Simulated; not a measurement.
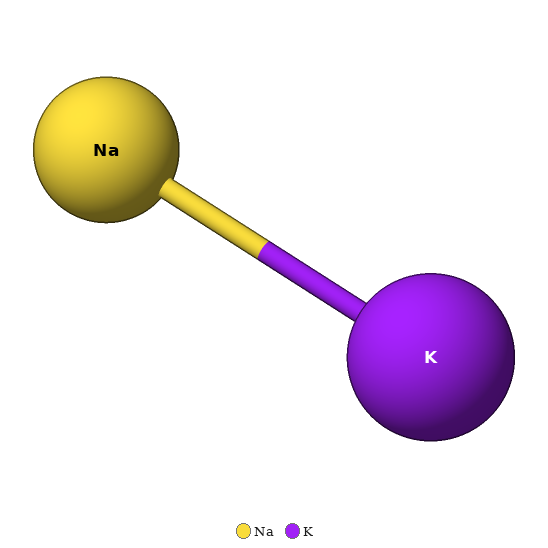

The geometry was computed by an optimisation with PBE0-D4/def2-TZVP. No frequency run is at hand to confirm it as a minimum. Level of theory: RKS ωB97M-V/def2-SVP.

Question: Give the LUMO energy (Kohn–Sham orbital) at this level.

Answer: −0.32 eV.

Question: Give the HOMO energy (Kohn–Sham orbital) at this level.

Answer: −4.30 eV.

The wB97M-V/def2-SVP single point behind this (2 atoms in its input) took 2.1 s (wall time) on 2 threads of AMD EPYC 7R13. The host was shared with other jobs. The program was a development build.
